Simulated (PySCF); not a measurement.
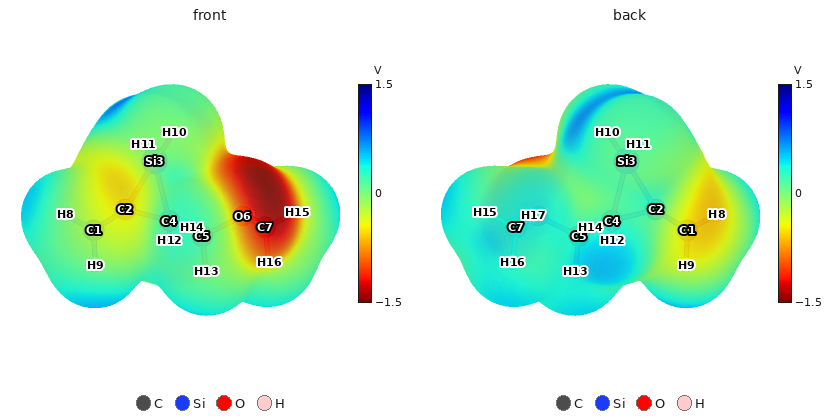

The picture shows: C₅H₁₀OSi (SMILES C=C1[SiH2][C@H]1COC). The electrostatic potential painted on the density surface at 0.001 e/bohr³, seen from the front and from behind; red is negative and blue positive.

Geometry: GFN2-xTB.

Theory: PBE0/pcSseg-1, SCF density, gas phase, non-relativistic (PySCF 2.14.0).

Input file:

```
{"job": {"kind": "nmr", "xc": "PBE0", "basis": "pcSseg-1"}, "charge": 0, "multiplicity": 1}
C     -2.664653     0.320132    -0.919557
C     -1.806314     0.107422     0.053087
Si    -1.210479    -0.629436     1.650813
C     -0.353053     0.416763     0.306461
C      0.652403    -0.234820    -0.622834
O      1.750003    -0.821589     0.048795
C      2.600876     0.107754     0.668134
H     -3.679617    -0.044253    -0.879623
H     -2.395882     0.879196    -1.806374
H     -0.918356    -2.047744     1.713002
H     -1.551007     0.047552     2.891764
H     -0.138622     1.463909     0.502461
H      1.019945     0.490255    -1.367015
H      0.177037    -1.065225    -1.150806
H      3.443314    -0.458804     1.060817
H      2.966330     0.850499    -0.052772
H      2.101076     0.630419     1.491586
```

Run with:

```sh
OMP_NUM_THREADS=1 python probes_run.py task.json out
```

Describe the electrostatic potential map.

Answer. The most negative region (about −1.4 V) lies over O6, the most positive (about +0.7 V) over Si3. O6 is a likely acceptor of a hydrogen bond.

How polar is the molecule by this calculation?

Answer. Its dipole moment is 1.11 D.

The PBE0/pcSseg-1 NMR shielding run behind this (17 atoms in its input) took 60 s (wall time) on one thread of Arm Neoverse N1, with a peak memory of 0.87 GiB. The host was shared with other jobs, which can slow a run.
